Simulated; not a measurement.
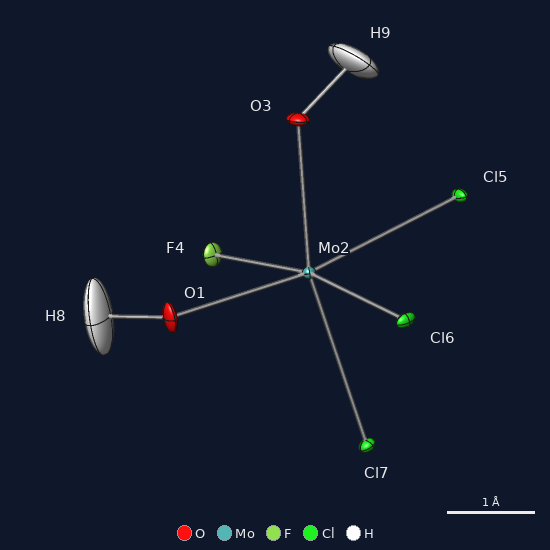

Displacement ellipsoids at the 50 % level, from the internal vibrations of the free molecule (harmonic, no overall translation or rotation; no half-axis is drawn under 0.075 Å). Charge 0, singlet. Vibrations computed with RKS PBE0-D4/def2-TZVP, core potentials on Mo. Temperature: 200 K.

Which atom moves most?

H8, with U_eq = 0.0454 Å².

Does H8 move more along its bond or across it?

Across it: the root-mean-square amplitude is 0.100 Å along the bond and up to 0.301 Å across, since bending and torsion are softer than stretching.

Give the displacement parameters, one line for each set of equivalent atoms.

```tsv
atom	U_eq (Å²)	rms amplitudes (Å)
O1	0.0082	0.043, 0.088, 0.123
Mo2	0.00060	0.023, 0.024, 0.026
O3	0.0063	0.041, 0.084, 0.100
F4	0.0059	0.041, 0.086, 0.093
Cl5	0.0040	0.043, 0.053, 0.086
Cl6	0.0039	0.037, 0.057, 0.084
Cl7	0.0035	0.038, 0.065, 0.070
H8	0.0454	0.094, 0.192, 0.301
H9	0.0421	0.088, 0.199, 0.282
```

Time and hardware: the PBE0-D4/def2-TZVP vibrational analysis behind this (9 atoms in its input) took 5.1 min of wall time on 4 threads of Arm Neoverse V2. Launch command: `dft run in.yaml --threads 4 --pin off --events-out ev --progress --plain --max-ram 11315MiB`. The host was shared, and the program was a development build.
